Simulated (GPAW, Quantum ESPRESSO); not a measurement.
# Core-hole calculation of the Zn K edge in MnZn (Pm-3m)

Aim: the Zn K edge of MnZn (Pm-3m) by two routes, a Lanczos recursion (XSpectra) and a sum over empty bands (GPAW), to see which features are robust.

Method: core-hole supercells, plane-wave PAW LDA (first program; GPAW 26.7.0 follows as the second), in Quantum ESPRESSO 7.5.

## Step 1: Set-up

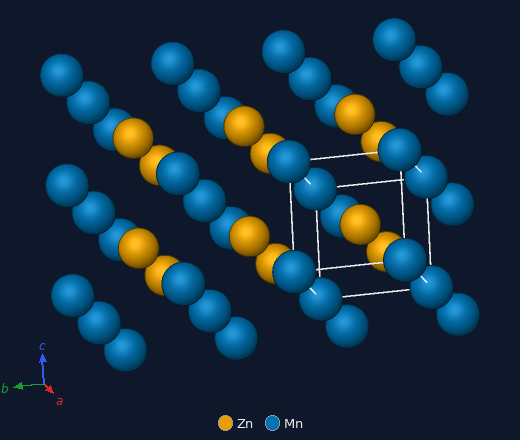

Start, viewed from a free direction; zinc orange, manganese blue. 2×3×2 cells are drawn. Some periodic images of atoms are drawn too.

## Step 2: The field without a hole (Quantum ESPRESSO)

The ground state comes first: it tells whether the system has a gap, which decides how the excited electron is treated.

scf.in

```
&control
   calculation='scf', prefix='x', pseudo_dir='../pp', outdir='tmp', tprnfor=.true.
/
&system
   ibrav=0, nat=2, ntyp=2, nbnd=20
   ecutwfc=62, ecutrho=560
   occupations='smearing', smearing='mv', degauss=0.015
   nspin=2
   starting_magnetization(2)=0.40
/
&electrons
   conv_thr=2.0e-08, electron_maxstep=120
   mixing_beta=0.3, mixing_mode='local-TF'
/
ATOMIC_SPECIES
Zn3 1.0 Zn.lda-dn-kjpaw.UPF
Mn 1.0 Mn.lda-spn-kjpaw.UPF
CELL_PARAMETERS angstrom
  3.07000000 0.00000000 0.00000000
  0.00000000 3.07000000 0.00000000
  0.00000000 0.00000000 3.07000000
ATOMIC_POSITIONS crystal
Zn3  0.50000000 0.50000000 0.50000000
Mn   0.00000000 0.00000000 0.00000000
K_POINTS automatic
9 9 9 0 0 0
```

Zn.lda-dn-kjpaw.ld1.in

```
&input
   title='Zn', zed=30., rel=1, iswitch=3, dft='PZ',
   config='[Ar] 4s2 4p0.3 3d9.7'
/
&inputp
   file_pseudopw='Zn.lda-dn-kjpaw.UPF', author='',
   lpaw=.true.,
   pseudotype=3,
   lloc=-1,
   rcloc=1.9,
   which_augfun='PSQ',
   rmatch_augfun_nc=.true.,
   nlcc=.true.,
   new_core_ps=.true.,
   rcore=1.0,
   tm=.true.,
   lgipaw_reconstruction=.true., use_paw_as_gipaw=.true.
/
6
4S  1  0  2.00  0.00  1.20  2.20  0.0
4S  1  0  0.00  6.10  1.20  2.20  0.0
4P  2  1  0.30  0.00  1.20  2.20  0.0
4P  2  1  0.00  6.30  1.20  2.20  0.0
3D  3  2  9.70  0.00  1.20  1.70  0.0
3D  3  2  0.00 -0.80  1.20  1.70  0.0
```

Mn.lda-spn-kjpaw.ld1.in

```
&input
   title='Mn', zed=25., rel=1, iswitch=3, dft='PZ',
   config='[Ar] 4s2 4p0 3d5'
/
&inputp
   file_pseudopw='Mn.lda-spn-kjpaw.UPF', author='',
   lpaw=.true.,
   pseudotype=3,
   lloc=-1,
   rcloc=1.4,
   which_augfun='PSQ',
   rmatch_augfun_nc=.true.,
   nlcc=.true.,
   new_core_ps=.true.,
   rcore=0.8,
   tm=.true.,
   lgipaw_reconstruction=.true., use_paw_as_gipaw=.true.
/
6
3S  1  0  2.00  0.00  0.65  1.40  0.0
4S  2  0  2.00  0.00  0.65  1.40  0.0
3P  2  1  6.00  0.00  0.85  1.30  0.0
4P  3  1  0.00  7.00  0.85  1.30  0.0
3D  3  2  5.00  0.00  1.00  1.55  0.0
3D  3  2  0.00  0.05  1.00  1.55  0.0
```

Command:

```
OMP_NUM_THREADS=1 mpirun --oversubscribe --bind-to none -np 4 pw.x -nk 4 -in scf.in > scf.out
```

The log of the run:

```text
     [... banner and references ...]
using ibrav=0 with symmetry is DISCOURAGED, use correct ibrav instead

     G-vector sticks info
     --------------------

     Using Slab Decomposition

     bravais-lattice index     =            0
     lattice parameter (alat)  =       5.8015  a.u.
     unit-cell volume          =     195.2593 (a.u.)^3
     number of atoms/cell      =            2
     number of atomic types    =            2
     number of electrons       =        27.00
     number of Kohn-Sham states=           20
     kinetic-energy cutoff     =      62.0000  Ry
     charge density cutoff     =     560.0000  Ry
     scf convergence threshold =      2.0E-08
     mixing beta               =       0.3000
     number of iterations used =            8  local-TF  mixing
     Exchange-correlation= SLA  PZ   NOGX NOGC
                           (   1   1   0   0   0   0   0)

     celldm(1)=   5.801459  celldm(2)=   0.000000  celldm(3)=   0.000000
     celldm(4)=   0.000000  celldm(5)=   0.000000  celldm(6)=   0.000000

     crystal axes: (cart. coord. in units of alat)
               a(1) = (   1.000000   0.000000   0.000000 )
               a(2) = (   0.000000   1.000000   0.000000 )
               a(3) = (   0.000000   0.000000   1.000000 )

     reciprocal axes: (cart. coord. in units 2 pi/alat)
               b(1) = (  1.000000  0.000000  0.000000 )
               b(2) = (  0.000000  1.000000  0.000000 )
               b(3) = (  0.000000  0.000000  1.000000 )

     PseudoPot. #1 for Zn:     Pseudo is Projector augmented-wave + core cor, Zval = 12.0

     PseudoPot. #2 for Mn:     Pseudo is Projector augmented-wave + core cor, Zval = 15.0

     atomic species   valence    mass     pseudopotential
     Zn3              12.00     1.00000     Zn( 1.00)
     Mn               15.00     1.00000     Mn( 1.00)

     Starting magnetic structure
     atomic species   magnetization
     Zn3             0.000
     Mn              0.400

     48 Sym. Ops., with inversion, found

   Cartesian axes

     site n.     atom                  positions (alat units)
         1        Zn3    tau(   1) = (   0.5000000   0.5000000   0.5000000  )
         2        Mn     tau(   2) = (   0.0000000   0.0000000   0.0000000  )

     number of k points=    35  Marzari-Vanderbilt smearing, width (Ry)=  0.0150
                       cart. coord. in units 2pi/alat
        k(    1) = (   0.0000000   0.0000000   0.0000000), wk =   0.0013717
        k(    2) = (   0.0000000   0.0000000   0.1111111), wk =   0.0082305
        k(    3) = (   0.0000000   0.0000000   0.2222222), wk =   0.0082305
        k(    4) = (   0.0000000   0.0000000   0.3333333), wk =   0.0082305
        k(    5) = (   0.0000000   0.0000000   0.4444444), wk =   0.0082305
[...]
k(   33) = (   0.3333333   0.3333333   0.4444444), wk =   0.0329218
        k(   34) = (   0.3333333   0.4444444   0.4444444), wk =   0.0329218
        k(   35) = (   0.4444444   0.4444444   0.4444444), wk =   0.0109739

     Dense  grid:    43723 G-vectors     FFT dimensions: (  45,  45,  45)

     Smooth grid:    12965 G-vectors     FFT dimensions: (  30,  30,  30)

     Generating pointlists ...
     new r_m :   0.3572 (alat units)  2.0725 (a.u.) for type    1
     new r_m :   0.3572 (alat units)  2.0725 (a.u.) for type    2

     Initial potential from superposition of free atoms

     starting charge      26.9969, renormalised to      27.0000
     Starting wfcs are   19 randomized atomic wfcs +    1 random wfcs
     Checking if some PAW data can be deallocated...

     per-process dynamical memory:    67.7 Mb

     Self-consistent Calculation

     iteration #  1     ecut=    62.00 Ry     beta= 0.30
     Davidson diagonalization with overlap
     ethr =  1.00E-02,  avg # of iterations =  3.5

     Threshold (ethr) on eigenvalues was too large:
[...]
estimated scf accuracy    <       0.00647084 Ry

     total magnetization       =     3.05 Bohr mag/cell
     absolute magnetization    =     3.31 Bohr mag/cell

     iteration #  5     ecut=    62.00 Ry     beta= 0.30
[...]
total energy              =    -520.54504787 Ry
     estimated scf accuracy    <       0.00222331 Ry

     total magnetization       =     3.03 Bohr mag/cell
     absolute magnetization    =     3.29 Bohr mag/cell

[...]
total energy              =    -520.54572381 Ry
[...]
iteration # 10     ecut=    62.00 Ry     beta= 0.30
     Davidson diagonalization with overlap
     ethr =  3.25E-09,  avg # of iterations =  3.2

     total energy              =    -520.54572426 Ry
     estimated scf accuracy    <       0.00000039 Ry

     total magnetization       =     2.90 Bohr mag/cell
     absolute magnetization    =     3.13 Bohr mag/cell

     iteration # 11     ecut=    62.00 Ry     beta= 0.30
     Davidson diagonalization with overlap
     ethr =  1.43E-09,  avg # of iterations =  1.7

     total energy              =    -520.54572436 Ry
     estimated scf accuracy    <       0.00000002 Ry

     total magnetization       =     2.90 Bohr mag/cell
     absolute magnetization    =     3.13 Bohr mag/cell

     iteration # 12     ecut=    62.00 Ry     beta= 0.30
     Davidson diagonalization with overlap
     ethr =  8.46E-11,  avg # of iterations =  3.0

     Magnetic moment per site  (integrated on atomic sphere of radius R)
     atom   1 (R=0.357)  charge= 10.7818  magn= -0.0482
     atom   2 (R=0.357)  charge= 13.4851  magn=  2.8881

     End of self-consistent calculation

 ------ SPIN UP ------------

          k = 0.0000 0.0000 0.0000 (  1575 PWs)   bands (ev):

   -67.0813 -36.1654 -36.1654 -36.1654   3.4343   5.2396   5.2396   5.7575
     5.7575   5.7575  10.2455  10.2455  11.5169  11.5169  11.5169  18.7281
    18.7281  18.7281  24.0840  24.0841

          k = 0.0000 0.0000 0.1111 (  1611 PWs)   bands (ev):

   -67.0810 -36.1709 -36.1652 -36.1652   3.6426   5.2610   5.2825   5.7432
     5.7432   5.7653  10.2401  10.2625  11.4035  11.4035  11.5099  17.2775
    19.0780  19.0780  24.1410  24.4977

          k = 0.0000 0.0000 0.2222 (  1611 PWs)   bands (ev):

   -67.0801 -36.1837 -36.1643 -36.1643   4.2399   5.3161   5.4144   5.7075
[...]
20.0485  20.0485  24.3141  24.7299

          k = 0.0000 0.0000 0.3333 (  1614 PWs)   bands (ev):

[...]
21.4833  21.4833  24.5921  25.1207

          k = 0.0000 0.0000 0.4444 (  1614 PWs)   bands (ev):

[...]
23.1970  23.1970  24.8731  25.6377

[...]
------ SPIN DOWN ----------

[...]
k = 0.3333 0.3333 0.4444 (  1604 PWs)   bands (ev):

[...]
17.2739  18.7739  20.4703  20.9457

          k = 0.3333 0.4444 0.4444 (  1606 PWs)   bands (ev):

[...]
6.0081   9.9116  10.9502  10.9941  13.7700  14.3446  15.3988  16.3140
    16.3313  18.1778  19.8501  21.6277

          k = 0.4444 0.4444 0.4444 (  1610 PWs)   bands (ev):

   -64.1434 -33.3581 -33.3581 -33.3581   5.3700   5.3873   5.3873   6.0106
     6.0106  10.4033  10.8163  10.8163  14.3763  14.3763  15.5589  16.5573
    17.6548  17.6548  19.8308  19.8308

     the Fermi energy is    12.5831 ev

!    total energy              =    -520.54572439 Ry
     total all-electron energy =     -5899.757755 Ry
     estimated scf accuracy    <          1.4E-09 Ry
     smearing contrib. (-TS)   =       0.00033749 Ry
     internal energy E=F+TS    =    -520.54606188 Ry

     The total energy is F=E-TS. E is the sum of the following terms:
     one-electron contribution =    -155.65646481 Ry
     hartree contribution      =     101.62461507 Ry
     xc contribution           =     -70.85721619 Ry
     ewald contribution        =    -230.22823612 Ry
     one-center paw contrib.   =    -165.42875983 Ry

     total magnetization       =     2.90 Bohr mag/cell
     absolute magnetization    =     3.13 Bohr mag/cell

     convergence has been achieved in  12 iterations

     Forces acting on atoms (cartesian axes, Ry/au):

     atom    1 type  1   force =     0.00000000    0.00000000    0.00000000
     atom    2 type  2   force =     0.00000000    0.00000000    0.00000000

     Total force =     0.000000     Total SCF correction =     0.000000

     XML data file, charge density, pseudopotentials, collected wavefunctions

=------------------------------------------------------------------------------=
   JOB DONE.
=------------------------------------------------------------------------------=
```

Run time: 13 s. Hardware: 4 MPI ranks of Arm Neoverse V2, shared host; peak memory 0.12 GiB.

Absorbing atoms carry a label of their own (element plus a letter or digit), as the spectrum program needs them as separate species.

The mesh shows no gap, so the system is treated as a metal and the core electron is put at the Fermi level (neutral cell).

Site moments (μB): -0.05, 2.89.

## Step 3: Spectrum without a core hole, Zn atom 1 (Quantum ESPRESSO)

This cheap baseline ignores the attraction of the hole: it shows the absorber's empty states as they are in the ground state.

The absorber has 8 Mn at 2.66 Å and 6 Zn at 3.07 Å (cube and octahedron, as in bcc, site symmetry m-3m).

xspectra.in

```
&input_xspectra
   calculation='xanes_dipole', edge='K'
   prefix='x', outdir='tmp', xiabs=1, xe0=12.5831
   xonly_plot=.false., x_save_file='xanes.sav'
   xniter=3000, xcheck_conv=20, xerror=0.005
   xcoordcrys=.false., xepsilon(1)=1, xepsilon(2)=0, xepsilon(3)=0
/
&plot
   xnepoint=199, xemin=-10, xemax=45, terminator=.true., cut_occ_states=.true.
   xgamma=0.83
/
&pseudos
   filecore='../Zn.wfc'
/
&cut_occ
   cut_desmooth=0.1, cut_stepl=0.05, cut_stepu=0.05, cut_ierror=1e-5
/
8 8 8 0 0 0
```

Command:

```
OMP_NUM_THREADS=1 mpirun --oversubscribe --bind-to none -np 4 xspectra.x -nk 4 -in xspectra.in > xspectra.out
```

The log of the run:

```text
     [... banner and references ...]
Reading input_file

     calculation: xanes_dipole

     xepsilon  [cartesian coordinates]:   1.000000   0.000000   0.000000

     xonly_plot: FALSE
        => complete calculation: Lanczos + spectrum plot

     filecore (core-wavefunction file): ../Zn.wfc

     main plot parameters:
        cut_occ_states: TRUE
        gamma_mode:  constant
        -> using xgamma [eV]:  0.83
        xemin [eV]: -10.00
        xemax [eV]:  45.00
        xnepoint:  199
        xe0 [eV]:  12.583100 (energy zero read in input file)

[...]
Results of STEP 1 successfully written in x_save_file
     x_save_file name:
     ->  xanes.sav
     x_save_file version:  2

     ... End STEP 1 ...

     ... Begin STEP 2 ...

     The spectrum is calculated using the following parameters:
        xe0 [eV]:   12.5831
        the occupied states are elimintate from the spectrum
        xemin [eV]: -10.00
        xemax [eV]:  45.00
        xnepoint:  199
        constant broadening parameter [eV]:    0.830
        Core level energy [eV]:  -9659.
         (from electron binding energy of neutral atoms in X-ray data booklet)

     Cross-section successfully written in xanes.dat

     ... End STEP 2 ...

                                END JOB XSpectra
```

Elapsed: 37 s, on 4 MPI ranks; peak memory 0.12 GiB.

The Zn K spectrum, Zn atom 1, no core hole (energy from the energy zero of the input (xe0, at the border of filled and empty states); intensity scaled to a mean of 1 over the first 20 eV; the points at xe0, where the cut of filled states can leave a spike, are interpolated):

```
E (eV)  intensity
  -2.0       0.08
  -0.5       0.18
   1.0       0.37
   2.5       0.44
   4.0       0.55
   5.5       0.82
   7.0       1.09
   8.5       1.28
  10.0       1.27
  11.5       1.24
  13.0       1.05
  14.5       1.35
  16.0       1.32
  17.5       1.04
  19.0       1.23
  20.5       0.96
  22.0       1.01
  23.5       1.27
  25.0       1.25
  26.5       1.15
  28.0       1.32
  29.5       1.59
  31.0       1.54
```

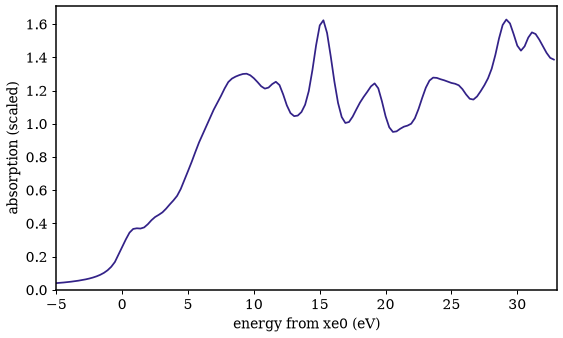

The Zn K edge, Zn atom 1, no core hole: main maxima at 9.4, 15.3 and 29.2 eV.

Main maxima below 30 eV (height): 9.4 eV (1.30), 11.7 eV (1.25), 15.3 eV (1.62), 19.2 eV (1.24), 23.6 eV (1.28) and 29.2 eV (1.63). A K edge sees empty p states on the absorber.

## Step 4: Reference energy of the supercell (Quantum ESPRESSO)

The photon energy needs a difference of total energies, so the cell and mesh of the coming hole run are first run without a hole.

scf.in

```
&control
   calculation='scf', prefix='x', pseudo_dir='../pp', outdir='tmp', tprnfor=.true.
/
&system
   ibrav=0, nat=16, ntyp=2, nbnd=149
   ecutwfc=62, ecutrho=560
   occupations='smearing', smearing='mv', degauss=0.015
   nspin=2
   starting_magnetization(2)=0.40
/
&electrons
   conv_thr=1.6e-07, electron_maxstep=120
   mixing_beta=0.3, mixing_mode='local-TF'
/
ATOMIC_SPECIES
Zn 1.0 Zn.lda-dn-kjpaw.UPF
Mn 1.0 Mn.lda-spn-kjpaw.UPF
CELL_PARAMETERS angstrom
  6.14000000 0.00000000 0.00000000
  0.00000000 6.14000000 0.00000000
  0.00000000 0.00000000 6.14000000
ATOMIC_POSITIONS crystal
Zn   0.25000000 0.25000000 0.25000000
Zn   0.25000000 0.25000000 0.75000000
Zn   0.25000000 0.75000000 0.25000000
Zn   0.75000000 0.25000000 0.25000000
Zn   0.25000000 0.75000000 0.75000000
Zn   0.75000000 0.25000000 0.75000000
Zn   0.75000000 0.75000000 0.25000000
Zn   0.75000000 0.75000000 0.75000000
Mn   0.00000000 0.00000000 0.00000000
Mn   0.00000000 0.00000000 0.50000000
Mn   0.00000000 0.50000000 0.00000000
Mn   0.50000000 0.00000000 0.00000000
Mn   0.00000000 0.50000000 0.50000000
Mn   0.50000000 0.00000000 0.50000000
Mn   0.50000000 0.50000000 0.00000000
Mn   0.50000000 0.50000000 0.50000000
K_POINTS automatic
4 4 4 0 0 0
```

Command:

```
OMP_NUM_THREADS=1 mpirun --oversubscribe --bind-to none -np 4 pw.x -nk 4 -in scf.in > scf.out
```

The log of the run:

```text
     [... banner and references ...]
[banner, memory and clock lines left out]
Found identity + (  0.0000  0.0000 -0.5000) symmetry
     This is a supercell, fractional translations are disabled
     using ibrav=0 with symmetry is DISCOURAGED, use correct ibrav instead

     G-vector sticks info

     bravais-lattice index     =            0
     lattice parameter (alat)  =      11.6029  a.u.
[...]
atom    3 type  1   force =     0.00000604   -0.00000604    0.00000604
[...]
atom   15 type  2   force =     0.00000000    0.00000000    0.00000000
     atom   16 type  2   force =     0.00000000    0.00000000    0.00000000

     Total force =     0.000030     Total SCF correction =     0.000063
     SCF correction compared to forces is large: reduce conv_thr to get better values

     XML data file, charge density, pseudopotentials, collected wavefunctions
[key lines of the parts left out:]
!    total energy              =   -4164.36630554 Ry
total magnetization       =    23.62 Bohr mag/cell
the Fermi energy is    12.5346 ev
convergence has been achieved in  14 iterations
```

It took 7.2 min on 4 MPI ranks; peak memory 0.76 GiB; 29 min of CPU time.

Reference energy: -642162.355 eV with the cores included.

(Part 1 of 4 ends here.)

[Banner, clock and machine lines of the logs are left out without a mark of their own.]

[Logs are printed without paths, hosts, clocks, repeated set-up lines and the standing remarks that a program may print on its own settings, such as how far it seeks lower states.]

[Hosts, paths, dates, database ids (printed as entryN), source tags and the programs' standing remarks are cut or masked in the printed files.]

[Lists of maxima count a maximum above −3 eV only where it reaches 4 % of the highest in the window and stands out from its surroundings by 2 % of it (1.5 % where it reaches 55 %); shoulders and weaker maxima are passed over, and of the rest the first, up to two pre-edge ones and the few strongest are named.]
